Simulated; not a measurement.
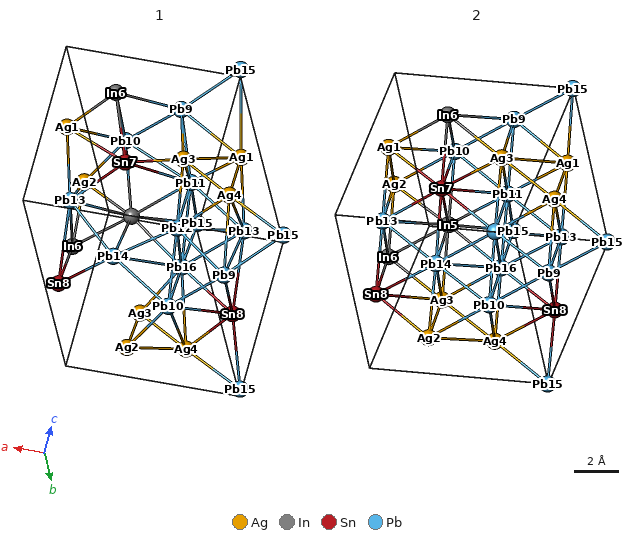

Two geometries of a crystal of InAg₂SnPb₄ (a generated structure, set up in P1) (coarse preliminary run), drawn at one scale. One is the start of a relaxation, the other its converged end. Style: ball-and-stick. Shown: the cell of the calculation, from a free direction.

Computed with an electronic-structure code, DFT PBE, scalar-relativistic, plane waves, PAW. Set-up: plane-wave cutoff 420 eV; k-point mesh 2 × 2 × 2; occupations gaussian; smearing width 0.1 eV; mesh shifted by (0.5, 0.5, 0.5); no spin polarisation; cell and atoms relaxed; force threshold 0.04 eV/Å; at most 50 steps.

**Which of the two is the end point?**

Structure 1 is the relaxed one. Case: elements placed on the fcc lattice at random. The energy falls by 0.963 eV per cell of the calculation in 16 accepted moves (18 points after the start). The largest force component goes from 0.52 to 0.033 eV/Å. Pressure: 0.22 GPa at the start and 0.09 GPa at the end. The line search rejected the trial step at point 15 of the run. At 1 point the geometry stayed and the basis and grid were re-selected for the new cell (energy shift of 16.5 meV per cell of the calculation at most each time). The largest move relative to the cell is that of Ag3, 0.76 Å roughly along [−1 1 −1]. By element the largest moves are Ag 0.76 Å, Sn 0.63 Å, Pb 0.45 Å, In 0.23 Å. The drawn cell changes as follows: a 8.288 → 8.113 Å (−2.1 %), b 8.288 → 8.625 Å (+4.1 %), c 8.288 → 8.542 Å (+3.1 %), α 109.5° → 116.6°, β 109.5° → 98.2°, γ 109.5° → 114.7°; the volume changes by +1.3 %. Near-neighbour distances that change, for instance: Ag3–In6 3.422 → 4.495 Å, Ag2–Sn8 3.384 → 4.409 Å, Ag3–In5 3.437 → 4.434 Å, Ag1–Ag2 3.414 → 4.320 Å. The space group stays P1 (No. 1). Cost: 3.9 min on 4 threads of Arm Neoverse V2 (shared host), peak memory 1.6 GiB.

Limits of the set-up: the k-point mesh is coarse for a cell with partly filled bands.
